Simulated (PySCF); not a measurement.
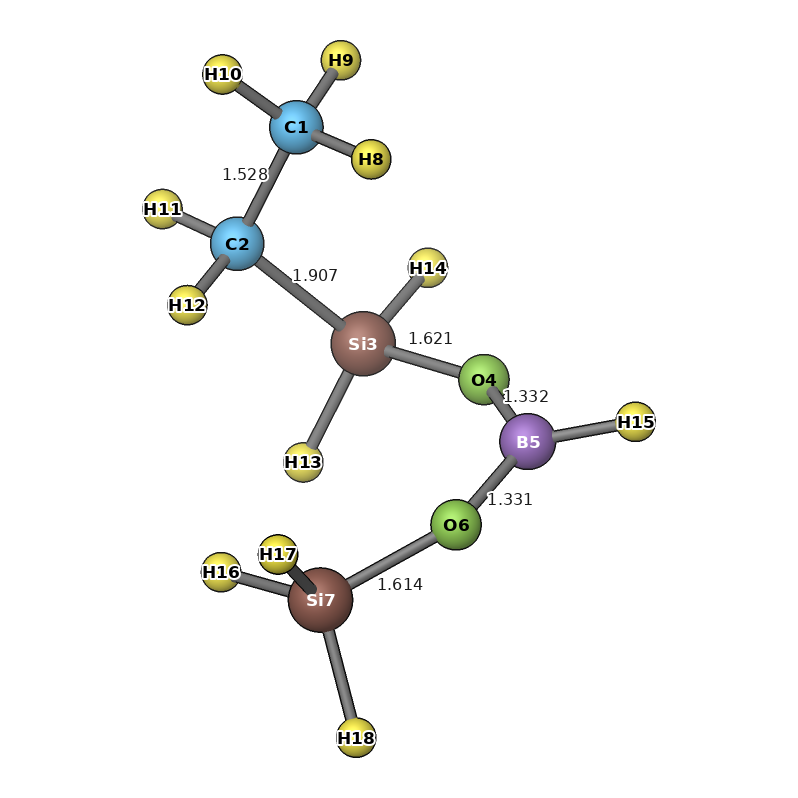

Bond lengths are marked in Å; every bond is drawn as one stick. The geometry was computed by an optimisation with GFN2-xTB. No frequency run is at hand to confirm it as a minimum.

### Assign a bond order to each marked bond.

C1–C2 single; C2–Si3 single; Si3–O4 single; O4–B5 single; B5–O6 single; O6–Si7 single.

### Give the structure as SMILES.

CC[SiH2]OBO[SiH3]

The TDDFT CAM-B3LYP/def2-SVPD run behind this (18 atoms in its input) took 1.9 min (wall time) on one thread of Arm Neoverse N1, with a peak memory of 1.2 GiB. The host was shared with other jobs, which can slow a run.
